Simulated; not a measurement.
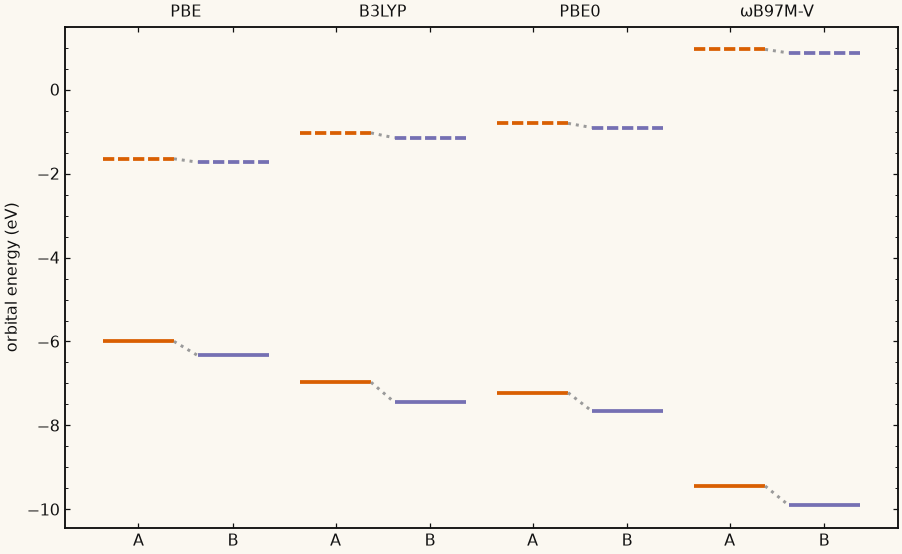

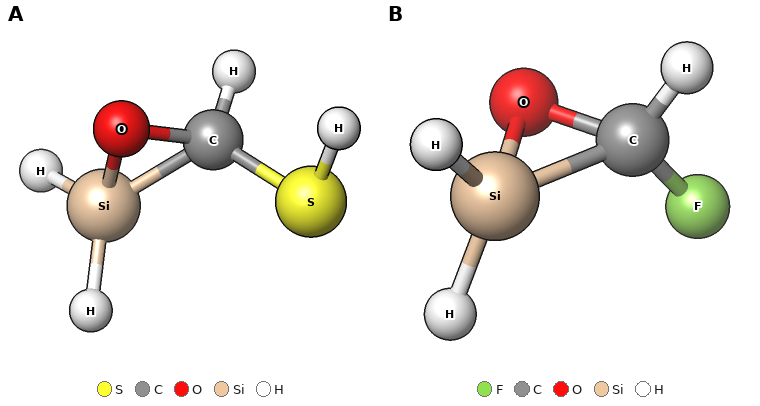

One change: A, CH₄OSSi (SMILES S[C@@H]1O[SiH2]1), becomes B, CH₃FOSi (SMILES F[C@H]1O[SiH2]1). SH on C is replaced by F. HOMO (solid) and LUMO (dashed) computed in def2-TZVPP at PBE0-D4/def2-TZVP geometries, both minima by their frequencies, gas phase. Empty levels above zero depend strongly on the basis.

Q: What does the change do to HOMO and LUMO?

A: PBE: the HOMO falls by 0.33 eV, the LUMO falls by 0.08 eV, and the separation goes from 4.35 to 4.60 eV. B3LYP: the HOMO falls by 0.48 eV, the LUMO falls by 0.12 eV, and the separation goes from 5.94 to 6.30 eV. PBE0: the HOMO falls by 0.44 eV, the LUMO falls by 0.10 eV, and the separation goes from 6.41 to 6.75 eV. ωB97M-V: the HOMO falls by 0.46 eV, the LUMO falls by 0.09 eV, and the separation goes from 10.40 to 10.77 eV.

Q: Do the functionals agree on the effect?

A: They agree on the direction for both levels; the HOMO shift lies between −0.48 and −0.33 eV and the LUMO shift between −0.12 and −0.08 eV, while the separations themselves differ by up to 6.2 eV between functionals.
